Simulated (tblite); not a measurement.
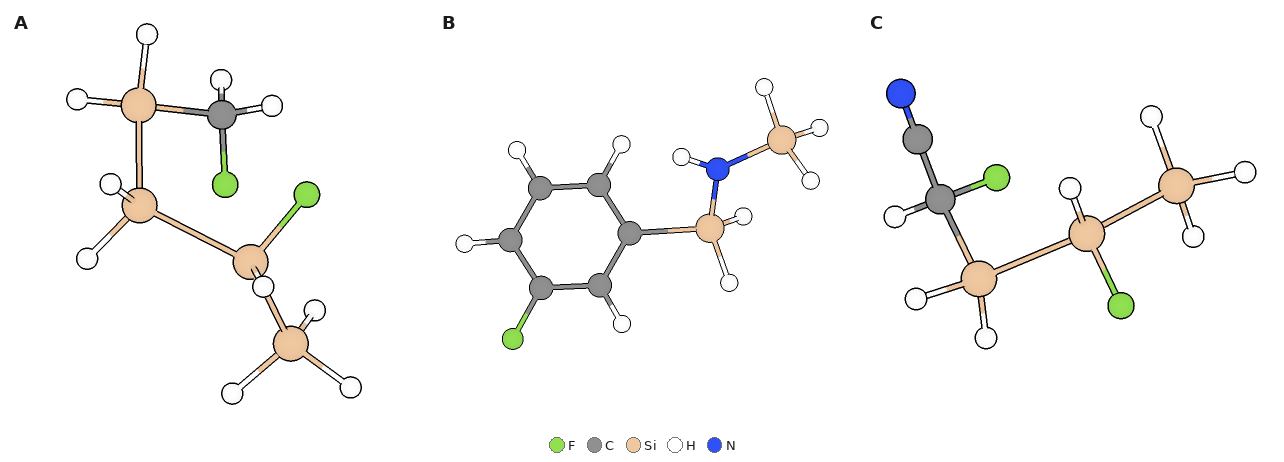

The picture comes from a calculation with tblite.

### Which panel belongs to which SMILES?
(1) FC[SiH2][SiH2][Si@H](F)[SiH3]
(2) Fc1cccc([SiH2]N[SiH3])c1
(3) N#C[C@@H](F)[SiH2][Si@@H](F)[SiH3]

A is (1), B is (2), C is (3).

Run times: 3 timed runs behind this (inputs of 15 to 20 atoms) needed 1.2 to 1.9 s of wall time each, on one thread of Arm Neoverse N1. The hosts were shared, so the times are rough.
